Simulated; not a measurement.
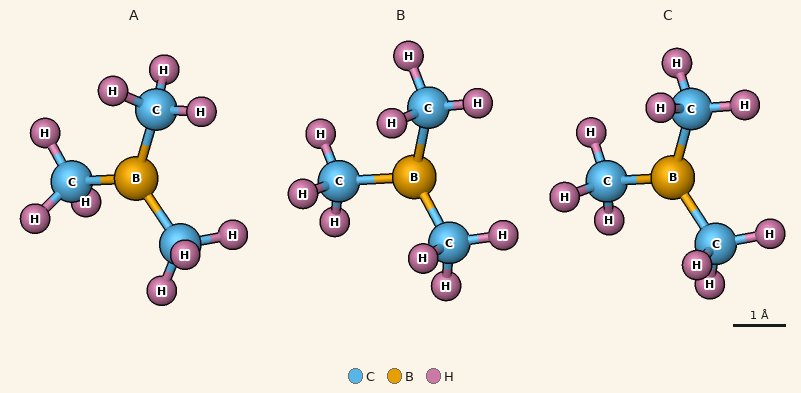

3 geometries from one relaxation of C$_{3}$H$_{9}$B, in shuffled order. A ball-and-stick model, seen at a tilt.

It is one of the separated products of a reaction.

Theory: RKS PBE0-D4/def2-TZVP. (force threshold 0.005 eV/Å; at most 200 steps)

### Order the frames from highest to lowest energy.

B, C, A. They are steps 0, 4, 18, at +15.9 kcal/mol, +0.53 kcal/mol relative to the last. The atom that moves furthest after the best rigid fit is an H atom (0.67 Å). Largest moves by element: H 0.67 Å, B 0.44 Å, C 0.18 Å. Among the contacts that change: B–C 1.676 → 1.569 Å, B–C 1.579 → 1.569 Å, C–H 1.107 → 1.097 Å. Bond angles that change, for instance: B–C–H 93.8° → 109.6°, B–C–H 124.2° → 109.7°, C–B–C 111.7° → 120.0°. Over 17 accepted moves (18 points after the start) the energy falls by 15.9 kcal/mol. Largest force component: 3.7 eV/Å at the start, 0.0029 eV/Å at the end. The line search rejected the trial step at point 13 of the run, counted from 0.

Run time: the PBE0-D4/def2-TZVP relaxation behind this (13 atoms in its input) took 14 s on one NVIDIA H100 GPU, with 4 threads of AMD EPYC 7R13. The host and GPU were shared, so the time is rough. The program was a development build.
